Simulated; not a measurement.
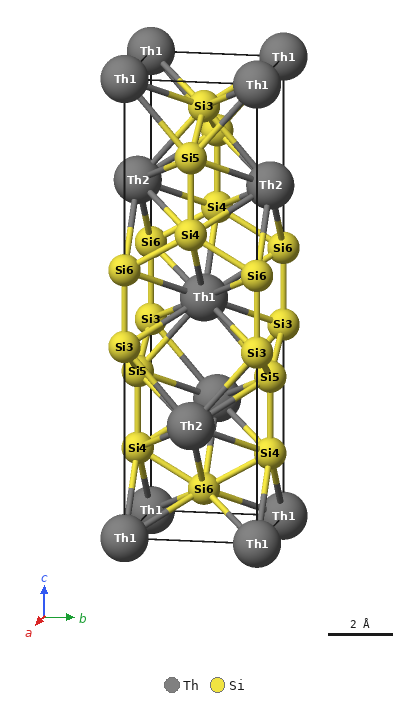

*The structure as given in the input (ball-and-stick view of the cell 2 times as large as that of the calculation, set on its symmetry axes, seen slightly off an axis; atoms are numbered from 1 in the order of the input).*

Near neighbours in the crystal (not all of them lie inside the picture): Th has 12 Si at 3.24 to 3.25 Å; Si has 3 Si at 2.45 to 2.46 Å and 6 Th at 3.24 to 3.25 Å.

# Run report: ThSi2, geometry relaxation

ThSi2 (I4₁/amd, 6 atoms in the cell), computed with DFT PBE, scalar-relativistic, plane waves, PAW, no spin polarisation.

Figures and captions count atoms from 1; the log counts them from 0 in places.

### Input file
```yaml
crystal:
  lattice:
    - [-2.1211829801, 2.1211829801, 7.3753007837]
    - [2.1211829801, -2.1211829801, 7.3753007837]
    - [2.1211829801, 2.1211829801, -7.3753007837]
  atoms:
    - { symbol: Th, position: [0.0, 0.0, 0.0] }
    - { symbol: Th, position: [0.75, 0.25, 0.5] }
    - { symbol: Si, position: [0.4165, 0.4165, 0.0] }
    - { symbol: Si, position: [0.1665, 0.6665, 0.5] }
    - { symbol: Si, position: [0.3335, 0.8335, 0.5] }
    - { symbol: Si, position: [0.5835, 0.5835, 0.0] }
basis:
  ecutwfc: 420
  ecutrho_ratio: 4
kpoints:
  mp_grid: { grid: [6, 6, 6] }
hamiltonian:
  xc: pbe
scf:
  occupations: { method: gaussian, width: 0.05 }
output:
  forces: true
  stress: true
  eigenvalues: true
relax:
  f_tol: 0.04
  max_steps: 40
  cell: { stress_tol: 0.4, fix: [volume] }
```

Run on 8 threads of an Arm (aarch64) CPU, shared host.

Launched with:
```bash
dft run input.yaml --threads 8 --pin off --max-ram 12288MiB --backend cpu --events-out ev --progress --plain --runs-dir out
```

### What the program printed
```
basis.fft_grid_basis auto: the FFT boxes are laid along the combinations [[1, 0, 1], [0, 1, 1], [0, 0, 1]] of the cell's own vectors, 4.242, 4.242 and 7.962 Å long. The dense box has 30×30×54 points. Along the cell's own vectors, as sized, it would have 54×54×54, 3.24 times as many. Of the 16 symmetry operations that the crystal satisfies within crystal.symmetry.tolerance (time reversal apart; of a slab, those that keep its plane) the dense box along the cell's own vectors carries 16, and the one as laid loses 12 of those. basis.fft_grid_basis: typed keeps the cell's own vectors: state it where this run's energies or levels are differenced outside the engine with another run's, or held beside a run that keeps those vectors.
Engine: dft, aarch64-unknown-linux-gnu
Pseudopotentials: kind: paw
Pseudopotential: Th, paw, valence charge 12, recommended cutoff 420 eV (normal), Th.paw
Pseudopotential: Si, paw, valence charge 4, recommended cutoff 420 eV (normal), Si.paw
Functional definition: PBE
  parameter kappa = 0.804
  parameter beta = 0.06672455060314922
  exchange = pbe_x(kappa = kappa, mu = beta*pi^2/3)
  correlation = pbe_c(beta = beta)
Crystal: 6 atoms, lattice volume = 132.738 Å³
Basis set: ecut = 420 eV, 2585 PW (Γ), FFT grids on a1+a3, a2+a3, a3, exchange–correlation on 60×60×108 points (8 copies of the dense FFT grid, shifted against one another)
Bands: 26, of which v1, the nominal top of the filled ones, is band 20 counted from 1 (19 counted from 0)
Symmetry: 16 space group operations
Space group: I41/amd (ITA 141), of the structure as read, at distance tolerance 5.1e-5 Å
k-points: 30 of 216
Non-local potential: Th, projectors of the file, l = 0: 3, l = 1: 2, l = 2: 2, l = 3: 3
Non-local potential: Si, projectors of the file, l = 0: 2, l = 1: 2, l = 2: 2
PAW form: soft (Blöchl's): semilocal exchange-correlation on the pseudo side does not see the compensation charge
PAW one-centre angular grid: Th, 590 points (default); XC on 64 Gauss nodes
PAW one-centre angular grid: Si, 110 points (default); XC on 64 Gauss nodes
Initial density: superposition of atomic densities (neutral atoms: chi_scale 0, normalization atom), corrected by the library's trained network
Initial wavefunctions: pseudopotential atomic-orbital guess
Functional: x = pbe(κ = 0.804, μ = 0.2195149727645171), c = pbe(β = 0.06672455060314922)
SCF iter   1: F=—  HF=-29014.002722 eV  |F-HF|=—  |Δ(HF+E_count)|=         —  Δρ=2.17e-3  dr2=9.35e-3  ethr=1.77e-3  ⟨swp⟩=6.7  Hψ=4076  notcnv=0
preconditioner: auto → Kerker (q_TF=auto, 2.234 Å⁻¹)  [metal: Δε(μ)=0.027 eV  Ē_g=9.875 eV  σ=0.050 eV  W_gap=0.30  n_scr=24 (ndim 8)  ℏωp=19.3 eV  f_vac=0.000  D(μ)=5.57/eV (n_scr^D=50)]
SCF iter   2: F=—  HF=-29013.999738 eV  |F-HF|=—  |Δ(HF+E_count)|=   2.98e-3  Δρ=1.41e-3  dr2=4.64e-3  ethr=2.34e-5  ⟨swp⟩=2.9  Hψ=1591  notcnv=0
SCF iter   3: F=—  HF=-29013.998844 eV  |F-HF|=—  |Δ(HF+E_count)|=   8.94e-4  Δρ=3.33e-4  dr2=3.09e-4  ethr=1.16e-5  ⟨swp⟩=2.1  Hψ=1081  notcnv=0
SCF iter   4: F=—  HF=-29013.998788 eV  |F-HF|=—  |Δ(HF+E_count)|=   5.62e-5  Δρ=1.65e-4  dr2=4.93e-5  ethr=7.74e-7  ⟨swp⟩=2.9  Hψ=1285  notcnv=0
SCF iter   5: F=—  HF=-29013.998790 eV  |F-HF|=—  |Δ(HF+E_count)|=   2.29e-6  Δρ=3.39e-5  dr2=2.69e-6  ethr=1.23e-7  ⟨swp⟩=3.0  Hψ=1439  notcnv=0
SCF iter   6: F=—  HF=-29013.998790 eV  |F-HF|=—  |Δ(HF+E_count)|=   1.25e-7  Δρ=7.48e-6  dr2=1.59e-7  ethr=6.72e-9  ⟨swp⟩=2.9  Hψ=1298  notcnv=0
SCF iter   7: F=-29013.998790 eV  HF=-29013.998790 eV  |F-HF|=4.46e-9  |Δ(HF+E_count)|=   1.29e-8  Δρ=1.43e-6  dr2=6.23e-9  ethr=2.50e-10  ⟨swp⟩=10.5  Hψ=3469  notcnv=0
SCF 1 converged in 7 iterations: F = -29013.998790 eV  dr2 = 6.23e-9
  greatest PAW one-centre occupation: 0.978 electrons in one spin orbital (limit 2), on the Th atom at site 1 (counted from 0), in its partial waves of l = 0
relax step   1: F+E_penalty+E_count = -29013.99878996 eV  Δ(F+E_penalty+E_count) = +0.000e0 eV  max|allowed force component| = 1.971e-2 eV/Å  Δτ_max = 0.0000 Å  P = -6.707 GPa  Ω = 132.738 Å³  fix = [volume]  reactions: volume -6.707 GPa  (7 SCF iters, dr2 threshold 1.00e-7 eV, accepted)
Initial density: handed on by an earlier stage of this run
Initial wavefunctions: pseudopotential atomic-orbital guess (no wavefunctions were taken with the density)
iter 1 solved again at ethr=4.44e-7 eV; its pass at ethr=3.10e-3 eV (dr2=1.78e-4 eV) is discarded
SCF iter   1: F=—  HF=-29013.998783 eV  |F-HF|=—  |Δ(HF+E_count)|=         —  Δρ=1.93e-6  dr2=9.46e-9  ethr=4.44e-7  ⟨swp⟩=3.9  Hψ=6425  notcnv=0
eigensolver tolerance schedule: the retry pair's looser diagonalisation over-reported the residual by 18794.55 of it (diagonalisation noise at an unbounded share of the residual, at the tolerance the schedule requests for it); recorded, not acted on — ethr = c·dr2/N_el stays at c = 1.0e-1
preconditioner: auto → Kerker (q_TF=auto, 2.234 Å⁻¹)  [metal: Δε(μ)=0.034 eV  Ē_g=9.875 eV  σ=0.050 eV  W_gap=0.37  n_scr=24 (ndim 8)  ℏωp=19.3 eV  f_vac=0.000  D(μ)=5.72/eV (n_scr^D=50)]
SCF iter   2: F=—  HF=-29013.998790 eV  |F-HF|=—  |Δ(HF+E_count)|=   6.49e-6  Δρ=8.78e-7  dr2=1.32e-9  ethr=9.60e-12  ⟨swp⟩=6.9  Hψ=4687  notcnv=0
SCF iter   3: F=-29013.998790 eV  HF=-29013.998790 eV  |F-HF|=1.13e-10  |Δ(HF+E_count)|=  1.46e-10  Δρ=4.28e-7  dr2=3.24e-10  ethr=3.30e-12  ⟨swp⟩=2.2  Hψ=2448  notcnv=0
SCF 2 converged in 3 iterations: F = -29013.998790 eV  dr2 = 3.24e-10
relax step   2: F+E_penalty+E_count = -29013.99878996 eV  Δ(F+E_penalty+E_count) = -2.936e-9 eV  max|allowed force component| = 1.970e-2 eV/Å  Δτ_max = 0.0000 Å  P = -6.707 GPa  Ω = 132.738 Å³  fix = [volume]  reactions: volume -6.707 GPa  stress off target by 1.83e-2 GPa on what of the cell is left free  SCF on the basis re-selected at this cell (its energy is not comparable with the rows above)  (3 SCF iters)
```

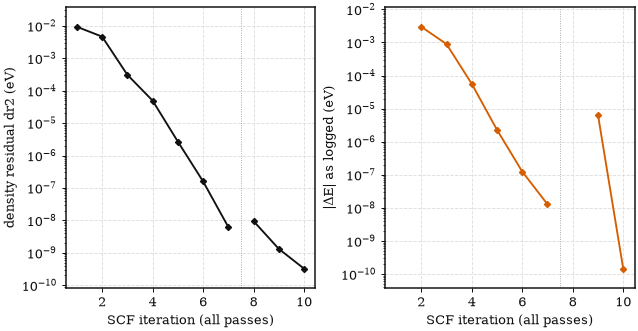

*Convergence of the self-consistent field: density residual dr2 and size of the energy change against the SCF iteration. The dotted lines part the SCF passes of the relaxation: geometry steps, rejected trials and re-solves on a re-selected basis.*

The passes take 7 and 3 iterations.

```
basis re-selected at this cell: Δ(F+E_penalty+E_count) = -2.936e-9 eV, ΔP = -0.000 GPa vs the last step (what re-selecting the basis moved, of the pressure what is left beyond the Pulay correction that the steps carried, after the strain that the cell walked since its last selection, with what the two solves' SCF thresholds leave and, on support functions, any second-order correction that the steps lacked; it is no measure of the basis error at this ecutwfc). This SCF's stress stands 1.83e-2 GPa from its target on what of the cell is left free (relax.cell.stress_tol is 4.00e-1 GPa) and its largest allowed force component is 1.97e-2 eV/Å (relax.f_tol is 4.00e-2 eV/Å): within both
SCF converged after 3 iterations
Free energy (F): -29013.998790 eV
Harris-Foulkes:  -29013.998790 eV  (|F-HF|=1.13e-10)
Internal energy: -29013.991643 eV  (E = F + TS)
E sigma→0 (E₀):  -29013.995216 eV
Entropy (-TS):   -0.007147 eV (-1.191 meV/atom)
Fermi energy:    12.089075 eV
--- Per-component energies (eV) ---
  E_band       = 8.141909
  E_kinetic    = 608.310517
  E_local      = -787.503866  (includes V_loc(G=0)·N_el)
  E_nonlocal   = 420.097763
  E_hartree    = 205.878093
  E_xc         = -997.531268
  E_vxc        = -541.098216  (∫ρ·V_xc dr)
  E_paw        = -26148.600942  (= ΣΔE_a)
  E_vpaw       = -103.420608  (= ΣTr[D̂ρ^β])
  E_aug_tail   = 0.000025  (compensation charges beyond the density's cutoff)
  E_ewald      = -2314.641964
  E_smearing   = -0.007147  (= −TS)
  E_closure    = 0.000000  (closes the sum)
  Σ components = -29013.998790   (vs F -29013.998790, Δ=0.00e0)
--- Forces (eV/Å), atoms counted from 1 ---
  atom   1  Th    -0.00000000    -0.00000000     0.00000000
  atom   2  Th     0.00000000    -0.00000000     0.00000000
  atom   3  Si     0.00000000     0.00000000    -0.01970452
  atom   4  Si    -0.00000000    -0.00000000    -0.01970452
  atom   5  Si     0.00000000     0.00000000     0.01970452
  atom   6  Si    -0.00000000     0.00000000     0.01970452
  max |Σ_I F_I| component: 9.38e-18 eV/Å
--- Stress (GPa, compression-positive) ---
       -6.697693       0.000000       0.000000
        0.000000      -6.697693       0.000000
        0.000000      -0.000000      -6.725144
  P = ⅓ Tr σ = -6.7068 GPa (-67.068 kbar)
--- Band table (eV; the first three rows and the last of 30) ---
  k-point 0: bands = ["-27.6562", "-27.6391", "-5.9868", "-5.4931", "-5.4931", "-5.4797", "-5.4797", "-5.4471", "0.7361", "3.2736", "3.8166", "8.6697", "8.6697", "8.8672", "9.1120", "9.6957", "9.6957", "10.7522", "10.7938", "11.1078", "12.0387", "12.6776", "12.6776", "12.8163", "12.8163", "13.4581"]
  k-point 1: bands = ["-27.6505", "-27.6358", "-5.9146", "-5.6128", "-5.5981", "-5.5832", "-5.5577", "-5.4315", "1.3088", "3.2779", "4.1248", "7.3476", "7.4346", "8.4098", "8.9902", "9.9288", "10.7809", "10.9505", "10.9786", "11.3127", "11.5300", "12.0151", "12.7427", "13.2299", "13.4291", "13.5222"]
  k-point 2: bands = ["-27.6383", "-27.6300", "-5.8074", "-5.7764", "-5.7612", "-5.7215", "-5.6566", "-5.4634", "2.2085", "3.4791", "3.6265", "6.1626", "7.4979", "7.6764", "8.4145", "9.8362", "10.0717", "10.1993", "11.2937", "12.1685", "12.4406", "13.3037", "13.3148", "13.7319", "13.8021", "13.8961"]
  k-point 29: bands = ["-27.6477", "-27.6477", "-5.7327", "-5.7327", "-5.5366", "-5.5366", "-5.4352", "-5.4352", "1.5702", "1.5702", "6.1693", "6.1693", "8.6745", "8.6745", "9.5816", "9.5816", "9.6456", "9.6456", "12.0508", "12.0508", "12.4800", "12.4800", "13.2608", "13.2608", "13.5658", "13.5658"]
--- Relaxed structure (1 steps of the walk, 1 accepted, 1 SCFs on fresh bases) ---
  F+E_penalty+E_count = -29013.99878996 eV   max|allowed force component| = 1.970e-2 eV/Å   (the final SCF, on the basis selected at the relaxed cell)
  cell:  # Å, volume = 132.7382 Å³
    - [-2.1211829801, 2.1211829801, 7.3753007837]
    - [2.1211829801, -2.1211829801, 7.3753007837]
    - [2.1211829801, 2.1211829801, -7.3753007837]
  atoms:
    - { symbol: Th, position: [0.0, 0.0, 0.0] }
    - { symbol: Th, position: [0.7499999999999999, 0.25000000000000006, 0.49999999999999994] }
    - { symbol: Si, position: [0.41650000000000004, 0.41650000000000004, 0.0] }
    - { symbol: Si, position: [0.1665, 0.6665, 0.5] }
    - { symbol: Si, position: [0.33349999999999996, 0.8334999999999999, 0.5] }
    - { symbol: Si, position: [0.5835000000000001, 0.5835000000000001, 0.0] }
```

### Trajectory as extended XYZ (Å, eV, eV/Å), 2 frames, from step=1 to step=2
```
6
Lattice="-2.1212 2.1212 7.3753 2.1212 -2.1212 7.3753 2.1212 2.1212 -7.3753" Properties=species:S:1:pos:R:3:forces:R:3 step=1 energy=-29013.99879 pressure_GPa=-6.71
Th    0.0000    0.0000    0.0000    0.0000   0.0000   0.0000
Th    0.0000    2.1212    3.6877    0.0000   0.0000   0.0000
Si    0.0000    0.0000    6.1436    0.0000   0.0000  -0.0197
Si    2.1212    0.0000    2.4560    0.0000   0.0000  -0.0197
Si    2.1212    0.0000    4.9193    0.0000   0.0000   0.0197
Si    0.0000    0.0000    8.6070    0.0000   0.0000   0.0197
6
Lattice="-2.1212 2.1212 7.3753 2.1212 -2.1212 7.3753 2.1212 2.1212 -7.3753" Properties=species:S:1:pos:R:3:forces:R:3 step=2 energy=-29013.99879 pressure_GPa=-6.71
Th    0.0000    0.0000    0.0000    0.0000   0.0000   0.0000
Th    0.0000    2.1212    3.6877    0.0000   0.0000   0.0000
Si    0.0000    0.0000    6.1436    0.0000   0.0000  -0.0197
Si    2.1212    0.0000    2.4560    0.0000   0.0000  -0.0197
Si    2.1212    0.0000    4.9193    0.0000   0.0000   0.0197
Si    0.0000    0.0000    8.6070    0.0000   0.0000   0.0197
```

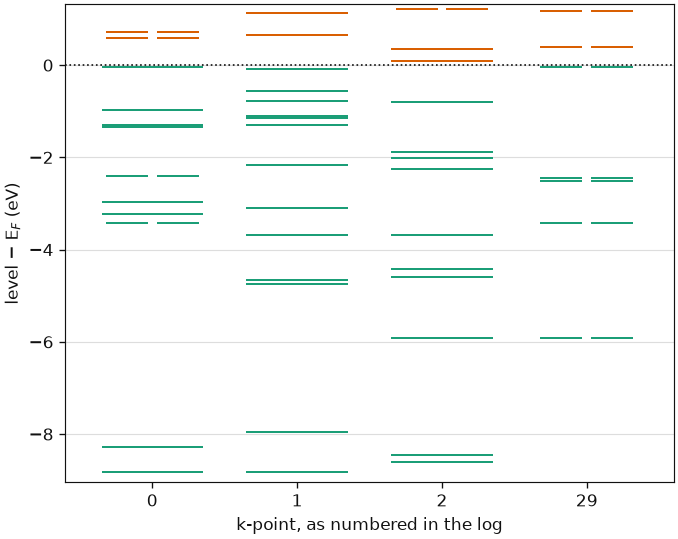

*Kohn–Sham levels near the Fermi level (dotted) at the few k-points that the log prints; levels within 0.02 eV of each other stand side by side.*

The system is metallic on the full mesh.

### Summary

- outcome: converged
- space group (tolerance 0.01 Å): I4₁/amd (141)
- electrons treated: 40
- free energy: −29013.9988 eV
- Fermi energy: 12.089 eV
- gap on the k-point mesh: none (metallic)
- pressure: −6.71 GPa
- final volume: 132.74 Å³
- largest force (length of the vector) at the end: 0.020 eV/Å
- final cell: a = 7.962 Å, b = 7.962 Å, c = 7.962 Å, α = 149.10°, β = 149.10°, γ = 44.27°
- wall time: 2.6 s (CPU time 18 s)
- peak memory: 0.6 GiB

### Notes

Spin–orbit coupling is left out, which matters for Th. The cell is under a tension of 6.7 GPa at this level, so it is not at its equilibrium volume.
